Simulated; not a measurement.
# CSO: molecular dynamics (part 1 of 2)

CSO (disordered cell, 24 atoms in the cell), computed with DFT PBE, scalar-relativistic, plane waves, PAW, no spin polarisation.

It belongs to a series of runs on one base structure; here: dynamics from the start. Figures and captions count atoms from 1; the log counts them from 0 in places.

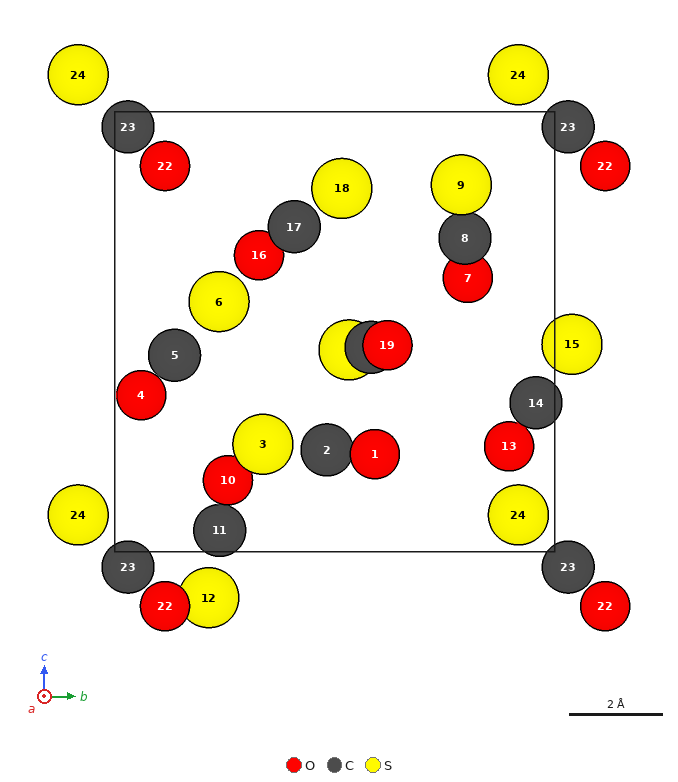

**Figure 1.** The input geometry (spheres-only view of the cell of the calculation, along the a axis; atoms are numbered from 1 in the order of the input).

The input
```yaml
crystal:
  lattice:
    - [9.521466, 0.0, 0.0]
    - [0.0, 9.521466, 0.0]
    - [0.0, 0.0, 9.521466]
  atoms:
    - { symbol: O, position: [0.58204698, 0.5912523, 0.2219729] }
    - { symbol: C, position: [0.5256203, 0.48253232, 0.23163109] }
    - { symbol: S, position: [0.45013943, 0.33696111, 0.24445543] }
    - { symbol: O, position: [0.81444067, 0.06059474, 0.35591772] }
    - { symbol: C, position: [0.78117369, 0.13624891, 0.44661208] }
    - { symbol: S, position: [0.73634193, 0.23730609, 0.56850291] }
    - { symbol: O, position: [0.69026008, 0.80241521, 0.62254656] }
    - { symbol: C, position: [0.77340748, 0.79601427, 0.71260319] }
    - { symbol: S, position: [0.88438142, 0.78771347, 0.83378788] }
    - { symbol: O, position: [0.07909761, 0.25747306, 0.16265576] }
    - { symbol: C, position: [0.03748202, 0.23884885, 0.04867398] }
    - { symbol: S, position: [-0.01820694, 0.21402315, -0.10409457] }
    - { symbol: O, position: [0.12957678, 0.89619684, 0.23971081] }
    - { symbol: C, position: [0.1685501, 0.95729108, 0.33880088] }
    - { symbol: S, position: [0.22141621, 1.03908808, 0.47143066] }
    - { symbol: O, position: [0.32401445, 0.32810541, 0.67389571] }
    - { symbol: C, position: [0.39054501, 0.40823327, 0.73877666] }
    - { symbol: S, position: [0.47926552, 0.516262, 0.82557692] }
    - { symbol: O, position: [0.27357447, 0.6199437, 0.4693415] }
    - { symbol: C, position: [0.15664076, 0.58262142, 0.46467017] }
    - { symbol: S, position: [7.059e-05, 0.53256397, 0.45879617] }
    - { symbol: O, position: [0.54714608, 0.11453978, 0.87659225] }
    - { symbol: C, position: [0.5355662, 0.03049564, 0.96544572] }
    - { symbol: S, position: [0.52111106, -0.08264654, 1.08392782] }
basis:
  ecutwfc: 420.0
kpoints:
  mp_grid: { grid: [1, 1, 1] }
hamiltonian:
  xc: pbe
scf:
  occupations: { method: fermi_dirac, width: 0.02 }
  lower_state_search: "off"
md:
  timestep: 1.5
  n_steps: 300
  ensemble: nvt_langevin
  temperature: 400.0
  initial_velocities: maxwell_boltzmann
  seed: 545159
  friction: 0.02
```

Run as:
```bash
dft run input.yaml --threads 1 --pin off --max-ram 3072MiB --backend cpu --events-out ev --progress --plain --runs-dir out
```

Log
```
Warning: md: disabling space-group detection — thermal motion breaks the input geometry's symmetry, so no spatial operation reduces the k-mesh or symmetrises the density; time reversal is kept, so that k and −k are solved as one point where they differ and the mesh holds both, and exact exchange and, on two spinor components, a DFT+U term hold to it where the run has them: on two components no moment then forms, and a state that bears one, which a typed moment (crystal.atoms[].spin; refused beside efield: under a hybrid functional) reaches, can lie lower, under hf by electronvolts; crystal.symmetry.detect: false (a key that needs symmetry detection or time reversal refuses this as the deck is read) with time_reversal: false beside it drops time reversal too
Engine: dft, x86_64-unknown-linux-gnu
Pseudopotentials: kind: paw
Pseudopotential: O, paw, valence charge 6, recommended cutoff 420 eV (normal), O.paw
Pseudopotential: C, paw, valence charge 4, recommended cutoff 420 eV (normal), C.paw
Pseudopotential: S, paw, valence charge 6, recommended cutoff 420 eV (normal), S.paw
Functional definition: PBE
  parameter kappa = 0.804
  parameter beta = 0.06672455060314922
  exchange = pbe_x(kappa = kappa, mu = beta*pi^2/3)
  correlation = pbe_c(beta = beta)
Crystal: 24 atoms, lattice volume = 863.200 Å³
Basis set: ecut = 420 eV, 16879 PW (Γ), exchange–correlation on 128×128×128 points (8 copies of the dense FFT grid, shifted against one another)
Bands: 88, of which v1, the nominal top of the filled ones, is band 64 counted from 1 (63 counted from 0)
Symmetry: 1 space group operations
k-points: 1
Non-local potential: O, projectors of the file, l = 0: 2, l = 1: 2, l = 2: 1
Non-local potential: C, projectors of the file, l = 0: 2, l = 1: 2, l = 2: 1
Non-local potential: S, projectors of the file, l = 0: 2, l = 1: 2, l = 2: 2
PAW form: soft (Blöchl's): semilocal exchange-correlation on the pseudo side does not see the compensation charge
PAW one-centre angular grid: O, 110 points (default); XC on 64 Gauss nodes
PAW one-centre angular grid: C, 110 points (default); XC on 64 Gauss nodes
PAW one-centre angular grid: S, 110 points (default); XC on 64 Gauss nodes
Initial density: superposition of atomic densities (neutral atoms: chi_scale 0, normalization atom), corrected by the library's trained network
Initial wavefunctions: pseudopotential atomic-orbital guess
Functional: x = pbe(κ = 0.804, μ = 0.2195149727645171), c = pbe(β = 0.06672455060314922)
SCF iter   1: F=—  HF=-13756.479373 eV  |F-HF|=—  |Δ(HF+E_count)|=         —  Δρ=3.91e-3  dr2=2.50e-1  ethr=1.77e-3  ⟨swp⟩=8.0  Hψ=421  notcnv=0
preconditioner: auto → Resta (q_TF=auto, 1.985 Å⁻¹)  ε∞=2.6  [insulator: Δε(μ)=5.094 eV  Ē_g=10.547 eV  σ=0.020 eV  W_gap=1.00  n_scr=122 (ndim 8)  ℏωp=13.4 eV  f_vac=0.394  D(μ)=0.00/eV (n_scr^D=0)  ε∞_Penn≈2.6]
SCF iter   2: F=—  HF=-13756.425860 eV  |F-HF|=—  |Δ(HF+E_count)|=   5.35e-2  Δρ=1.74e-3  dr2=3.58e-2  ethr=1.95e-4  ⟨swp⟩=3.0  Hψ=169  notcnv=0  defer=14
SCF iter   3: F=—  HF=-13756.420913 eV  |F-HF|=—  |Δ(HF+E_count)|=   4.95e-3  Δρ=6.26e-4  dr2=3.90e-3  ethr=2.79e-5  ⟨swp⟩=3.0  Hψ=142  notcnv=0  defer=14
SCF iter   4: F=—  HF=-13756.423861 eV  |F-HF|=—  |Δ(HF+E_count)|=   2.95e-3  Δρ=6.10e-4  dr2=3.61e-3  ethr=3.05e-6  ⟨swp⟩=6.0  Hψ=155  notcnv=0  defer=14
SCF iter   5: F=—  HF=-13756.423260 eV  |F-HF|=—  |Δ(HF+E_count)|=   6.01e-4  Δρ=1.04e-4  dr2=1.34e-4  ethr=2.82e-6  ⟨swp⟩=2.0  Hψ=137  notcnv=0  defer=14
SCF iter   6: F=—  HF=-13756.423267 eV  |F-HF|=—  |Δ(HF+E_count)|=   7.26e-6  Δρ=4.62e-5  dr2=2.92e-5  ethr=1.05e-7  ⟨swp⟩=3.0  Hψ=124  notcnv=0  defer=14
SCF iter   7: F=—  HF=-13756.423208 eV  |F-HF|=—  |Δ(HF+E_count)|=   5.93e-5  Δρ=3.43e-5  dr2=1.12e-5  ethr=2.28e-8  ⟨swp⟩=2.0  Hψ=136  notcnv=0  defer=14
SCF iter   8: F=—  HF=-13756.423875 eV  |F-HF|=—  |Δ(HF+E_count)|=   6.68e-4  Δρ=1.55e-5  dr2=2.64e-6  ethr=8.79e-9  ⟨swp⟩=2.0  Hψ=141  notcnv=0  defer=14
SCF iter   9: F=—  HF=-13756.423875 eV  |F-HF|=—  |Δ(HF+E_count)|=   3.19e-7  Δρ=4.91e-6  dr2=3.82e-7  ethr=2.07e-9  ⟨swp⟩=2.0  Hψ=135  notcnv=0  defer=14
SCF iter  10: F=—  HF=-13756.423875 eV  |F-HF|=—  |Δ(HF+E_count)|=   6.46e-8  Δρ=2.03e-6  dr2=5.10e-8  ethr=2.99e-10  ⟨swp⟩=2.0  Hψ=123  notcnv=0  defer=14
SCF iter  11: F=-13756.423875 eV  HF=-13756.423875 eV  |F-HF|=1.66e-8  |Δ(HF+E_count)|=   1.61e-8  Δρ=1.53e-6  dr2=2.20e-8  ethr=1.87e-11  ⟨swp⟩=4.0  Hψ=274  notcnv=0
SCF 1 converged in 11 iterations: F = -13756.423875 eV  dr2 = 2.20e-8
  greatest PAW one-centre occupation: 0.886 electrons in one spin orbital (limit 2), on the O atom at site 3 (counted from 0), in its partial waves of l = 0
md step     0: t =     0.00 fs  T =   383.3 K  F+E_penalty+E_count = -13756.42387508 eV  E_kin = 1.189192 eV  (11 SCF iters)
Initial density: handed on by an earlier stage of this run
Initial wavefunctions: those handed on with the density
iter 1 solved again at ethr=3.91e-5 eV; its pass at ethr=3.10e-3 eV (dr2=5.00e-2 eV) is discarded
SCF iter   1: F=—  HF=-13756.344226 eV  |F-HF|=—  |Δ(HF+E_count)|=         —  Δρ=2.79e-3  dr2=5.10e-2  ethr=3.91e-5  ⟨swp⟩=4.0  Hψ=479  notcnv=0
preconditioner: auto → Resta (q_TF=auto, 1.985 Å⁻¹)  ε∞=2.6  [insulator: Δε(μ)=5.003 eV  Ē_g=10.535 eV  σ=0.020 eV  W_gap=1.00  n_scr=122 (ndim 8)  ℏωp=13.4 eV  f_vac=0.391  D(μ)=0.00/eV (n_scr^D=0)  ε∞_Penn≈2.6]
SCF iter   2: F=—  HF=-13756.331132 eV  |F-HF|=—  |Δ(HF+E_count)|=   1.31e-2  Δρ=1.20e-3  dr2=7.71e-3  ethr=3.91e-5  ⟨swp⟩=2.0  Hψ=169  notcnv=0
SCF iter   3: F=—  HF=-13756.329368 eV  |F-HF|=—  |Δ(HF+E_count)|=   1.76e-3  Δρ=4.47e-4  dr2=2.34e-3  ethr=6.03e-6  ⟨swp⟩=2.0  Hψ=172  notcnv=0
SCF iter   4: F=—  HF=-13756.328961 eV  |F-HF|=—  |Δ(HF+E_count)|=   4.07e-4  Δρ=1.79e-4  dr2=2.83e-4  ethr=1.83e-6  ⟨swp⟩=2.0  Hψ=151  notcnv=0
SCF iter   5: F=—  HF=-13756.328924 eV  |F-HF|=—  |Δ(HF+E_count)|=   3.75e-5  Δρ=8.09e-5  dr2=7.52e-5  ethr=2.21e-7  ⟨swp⟩=2.0  Hψ=142  notcnv=0
SCF iter   6: F=—  HF=-13756.328881 eV  |F-HF|=—  |Δ(HF+E_count)|=   4.29e-5  Δρ=2.96e-5  dr2=1.12e-5  ethr=5.87e-8  ⟨swp⟩=1.0  Hψ=88  notcnv=0
SCF iter   7: F=—  HF=-13756.329548 eV  |F-HF|=—  |Δ(HF+E_count)|=   6.67e-4  Δρ=2.22e-5  dr2=4.76e-6  ethr=8.74e-9  ⟨swp⟩=2.0  Hψ=152  notcnv=0
SCF iter   8: F=—  HF=-13756.329547 eV  |F-HF|=—  |Δ(HF+E_count)|=   7.23e-7  Δρ=3.27e-6  dr2=1.46e-7  ethr=3.72e-9  ⟨swp⟩=2.0  Hψ=133  notcnv=0
SCF iter   9: F=—  HF=-13756.329547 eV  |F-HF|=—  |Δ(HF+E_count)|=   7.57e-9  Δρ=2.05e-6  dr2=6.46e-8  ethr=1.87e-11  ⟨swp⟩=5.0  Hψ=317  notcnv=0
SCF iter  10: F=-13756.329547 eV  HF=-13756.329547 eV  |F-HF|=3.81e-9  |Δ(HF+E_count)|=   1.32e-8  Δρ=7.52e-7  dr2=6.16e-9  ethr=1.87e-11  ⟨swp⟩=3.0  Hψ=331  notcnv=0
SCF 2 converged in 10 iterations: F = -13756.329547 eV  dr2 = 6.16e-9
  greatest PAW one-centre occupation: 0.887 electrons in one spin orbital (limit 2), on the O atom at site 9 (counted from 0), in its partial waves of l = 0
md step     1: t =     1.50 fs  T =   404.3 K  F+E_penalty+E_count = -13756.32954689 eV  E_kin = 1.254176 eV  (10 SCF iters)
[... from here on the SCF iterations and repeated set-up lines of each step are left out, up to the last step ...]
md step     2: t =     3.00 fs  T =   355.9 K  F+E_penalty+E_count = -13756.14161009 eV  E_kin = 1.104192 eV  (10 SCF iters)
md step     3: t =     4.50 fs  T =   327.5 K  F+E_penalty+E_count = -13756.04211895 eV  E_kin = 1.015956 eV  (10 SCF iters)
md step     4: t =     6.00 fs  T =   334.3 K  F+E_penalty+E_count = -13756.07212832 eV  E_kin = 1.037166 eV  (10 SCF iters)
md step     5: t =     7.50 fs  T =   342.5 K  F+E_penalty+E_count = -13756.12030807 eV  E_kin = 1.062472 eV  (8 SCF iters)
md step     6: t =     9.00 fs  T =   309.8 K  F+E_penalty+E_count = -13756.06185690 eV  E_kin = 0.961190 eV  (8 SCF iters)
md step     7: t =    10.50 fs  T =   308.4 K  F+E_penalty+E_count = -13755.86693893 eV  E_kin = 0.956783 eV  (8 SCF iters)
md step     8: t =    12.00 fs  T =   277.5 K  F+E_penalty+E_count = -13755.70158202 eV  E_kin = 0.860864 eV  (8 SCF iters)
md step     9: t =    13.50 fs  T =   310.7 K  F+E_penalty+E_count = -13755.72540411 eV  E_kin = 0.963791 eV  (8 SCF iters)
md step    10: t =    15.00 fs  T =   389.4 K  F+E_penalty+E_count = -13755.86910924 eV  E_kin = 1.207865 eV  (10 SCF iters)
md step    11: t =    16.50 fs  T =   380.7 K  F+E_penalty+E_count = -13755.94058867 eV  E_kin = 1.180902 eV  (8 SCF iters)
md step    12: t =    18.00 fs  T =   356.6 K  F+E_penalty+E_count = -13755.86926751 eV  E_kin = 1.106246 eV  (8 SCF iters)
md step    13: t =    19.50 fs  T =   317.8 K  F+E_penalty+E_count = -13755.77033878 eV  E_kin = 0.986047 eV  (8 SCF iters)
md step    14: t =    21.00 fs  T =   316.8 K  F+E_penalty+E_count = -13755.76114449 eV  E_kin = 0.982887 eV  (8 SCF iters)
md step    15: t =    22.50 fs  T =   353.0 K  F+E_penalty+E_count = -13755.82784314 eV  E_kin = 1.094955 eV  (8 SCF iters)
md step    16: t =    24.00 fs  T =   385.3 K  F+E_penalty+E_count = -13755.86736700 eV  E_kin = 1.195207 eV  (8 SCF iters)
md step    17: t =    25.50 fs  T =   379.7 K  F+E_penalty+E_count = -13755.82201210 eV  E_kin = 1.177789 eV  (9 SCF iters)
md step    18: t =    27.00 fs  T =   372.7 K  F+E_penalty+E_count = -13755.71700932 eV  E_kin = 1.156168 eV  (8 SCF iters)
md step    19: t =    28.50 fs  T =   368.6 K  F+E_penalty+E_count = -13755.65890324 eV  E_kin = 1.143377 eV  (9 SCF iters)
md step    20: t =    30.00 fs  T =   432.8 K  F+E_penalty+E_count = -13755.74651170 eV  E_kin = 1.342604 eV  (10 SCF iters)
md step    21: t =    31.50 fs  T =   487.7 K  F+E_penalty+E_count = -13755.85794311 eV  E_kin = 1.513064 eV  (8 SCF iters)
md step    22: t =    33.00 fs  T =   494.4 K  F+E_penalty+E_count = -13755.83288271 eV  E_kin = 1.533679 eV  (8 SCF iters)
md step    23: t =    34.50 fs  T =   452.9 K  F+E_penalty+E_count = -13755.68483473 eV  E_kin = 1.405080 eV  (9 SCF iters)
md step    24: t =    36.00 fs  T =   416.1 K  F+E_penalty+E_count = -13755.59661091 eV  E_kin = 1.290876 eV  (9 SCF iters)
md step    25: t =    37.50 fs  T =   437.8 K  F+E_penalty+E_count = -13755.67098794 eV  E_kin = 1.358026 eV  (8 SCF iters)
md step    26: t =    39.00 fs  T =   473.6 K  F+E_penalty+E_count = -13755.85176288 eV  E_kin = 1.469108 eV  (8 SCF iters)
md step    27: t =    40.50 fs  T =   454.7 K  F+E_penalty+E_count = -13755.95757581 eV  E_kin = 1.410583 eV  (8 SCF iters)
md step    28: t =    42.00 fs  T =   438.7 K  F+E_penalty+E_count = -13755.89811340 eV  E_kin = 1.360927 eV  (8 SCF iters)
md step    29: t =    43.50 fs  T =   391.0 K  F+E_penalty+E_count = -13755.76126304 eV  E_kin = 1.213036 eV  (9 SCF iters)
md step    30: t =    45.00 fs  T =   402.4 K  F+E_penalty+E_count = -13755.73474304 eV  E_kin = 1.248469 eV  (10 SCF iters)
md step    31: t =    46.50 fs  T =   458.1 K  F+E_penalty+E_count = -13755.84155034 eV  E_kin = 1.421117 eV  (8 SCF iters)
md step    32: t =    48.00 fs  T =   473.6 K  F+E_penalty+E_count = -13755.90372449 eV  E_kin = 1.469314 eV  (8 SCF iters)
md step    33: t =    49.50 fs  T =   445.1 K  F+E_penalty+E_count = -13755.83532229 eV  E_kin = 1.380683 eV  (9 SCF iters)
md step    34: t =    51.00 fs  T =   385.6 K  F+E_penalty+E_count = -13755.75924777 eV  E_kin = 1.196093 eV  (9 SCF iters)
md step    35: t =    52.50 fs  T =   387.3 K  F+E_penalty+E_count = -13755.79140375 eV  E_kin = 1.201447 eV  (8 SCF iters)
md step    36: t =    54.00 fs  T =   415.7 K  F+E_penalty+E_count = -13755.86422389 eV  E_kin = 1.289724 eV  (8 SCF iters)
md step    37: t =    55.50 fs  T =   432.0 K  F+E_penalty+E_count = -13755.86994376 eV  E_kin = 1.340090 eV  (8 SCF iters)
md step    38: t =    57.00 fs  T =   405.8 K  F+E_penalty+E_count = -13755.84259801 eV  E_kin = 1.258924 eV  (9 SCF iters)
md step    39: t =    58.50 fs  T =   364.2 K  F+E_penalty+E_count = -13755.84336083 eV  E_kin = 1.129912 eV  (9 SCF iters)
md step    40: t =    60.00 fs  T =   387.4 K  F+E_penalty+E_count = -13755.90204349 eV  E_kin = 1.201794 eV  (10 SCF iters)
md step    41: t =    61.50 fs  T =   388.7 K  F+E_penalty+E_count = -13755.97077834 eV  E_kin = 1.205990 eV  (8 SCF iters)
md step    42: t =    63.00 fs  T =   408.8 K  F+E_penalty+E_count = -13755.96539003 eV  E_kin = 1.268323 eV  (8 SCF iters)
md step    43: t =    64.50 fs  T =   355.8 K  F+E_penalty+E_count = -13755.87458355 eV  E_kin = 1.103824 eV  (8 SCF iters)
md step    44: t =    66.00 fs  T =   359.8 K  F+E_penalty+E_count = -13755.80456947 eV  E_kin = 1.116145 eV  (8 SCF iters)
md step    45: t =    67.50 fs  T =   391.2 K  F+E_penalty+E_count = -13755.82400570 eV  E_kin = 1.213501 eV  (9 SCF iters)
md step    46: t =    69.00 fs  T =   405.7 K  F+E_penalty+E_count = -13755.88169747 eV  E_kin = 1.258723 eV  (8 SCF iters)
md step    47: t =    70.50 fs  T =   415.7 K  F+E_penalty+E_count = -13755.90458047 eV  E_kin = 1.289749 eV  (8 SCF iters)
md step    48: t =    72.00 fs  T =   419.1 K  F+E_penalty+E_count = -13755.91821936 eV  E_kin = 1.300300 eV  (8 SCF iters)
md step    49: t =    73.50 fs  T =   415.2 K  F+E_penalty+E_count = -13755.92142869 eV  E_kin = 1.288148 eV  (8 SCF iters)
md step    50: t =    75.00 fs  T =   430.5 K  F+E_penalty+E_count = -13755.90220798 eV  E_kin = 1.335491 eV  (10 SCF iters)
md step    51: t =    76.50 fs  T =   416.0 K  F+E_penalty+E_count = -13755.86392763 eV  E_kin = 1.290492 eV  (8 SCF iters)
md step    52: t =    78.00 fs  T =   385.0 K  F+E_penalty+E_count = -13755.85274804 eV  E_kin = 1.194208 eV  (9 SCF iters)
md step    53: t =    79.50 fs  T =   410.3 K  F+E_penalty+E_count = -13755.87025034 eV  E_kin = 1.272785 eV  (8 SCF iters)
md step    54: t =    81.00 fs  T =   399.6 K  F+E_penalty+E_count = -13755.86214359 eV  E_kin = 1.239744 eV  (8 SCF iters)
md step    55: t =    82.50 fs  T =   384.7 K  F+E_penalty+E_count = -13755.84585143 eV  E_kin = 1.193501 eV  (8 SCF iters)
md step    56: t =    84.00 fs  T =   400.7 K  F+E_penalty+E_count = -13755.87280612 eV  E_kin = 1.242957 eV  (8 SCF iters)
md step    57: t =    85.50 fs  T =   402.5 K  F+E_penalty+E_count = -13755.88583803 eV  E_kin = 1.248678 eV  (8 SCF iters)
```

Run time: the PBE dynamics run behind this (24 atoms in its input) took 13 min of wall time on one thread of Intel Xeon 6975P-C (Granite Rapids), with a peak memory of 0.7 GiB. The host was shared, so the time is rough. The program was a development build.
